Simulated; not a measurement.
# Breaking a chain at one bond: linear Pt chain

Runs of a linear Pt chain, by PBE; each point is a run of its own. Spin–orbit coupling is left out. Both spins are treated alike. The vertical scale is logarithmic.

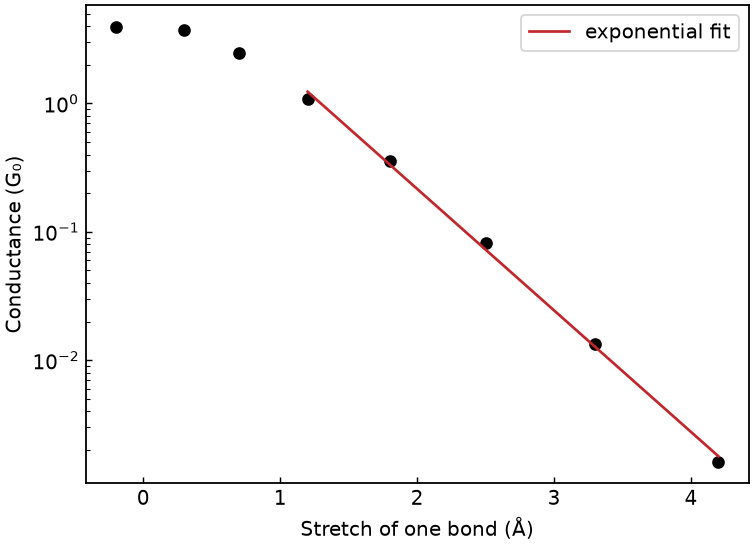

With the bond near its usual length the chain conducts 3.93 G₀; stretched by 4.2 Å it has 0.0016 G₀ left. Beyond 0.9 Å of stretch the conductance falls by a factor e for every 0.46 Å, which is a decay of β = 2.18 per Å.

| Stretch of one bond (Å) | Conductance (G₀) |
| --- | --- |
| −0.2 | 3.93 |
| 0.3 | 3.72 |
| 0.7 | 2.48 |
| 1.2 | 1.08 |
| 1.8 | 0.356 |
| 2.5 | 0.0813 |
| 3.3 | 0.0133 |
| 4.2 | 0.00162 |

Values given without a source come from calculations.

Wall times in the study that this comes from, which may hold more runs than are used here (SCF, transmission and DOS, PBE, Pt, 12 atoms, cutoff 420 eV), all on 4 threads of Intel Xeon Platinum 8488C (Sapphire Rapids), shared host:

| k-mesh | runs | wall time |
| --- | --- | --- |
| 1×1×5 | 4 | 31 to 45 s each |
| 1×1×4 | 4 | 35 to 45 s each |
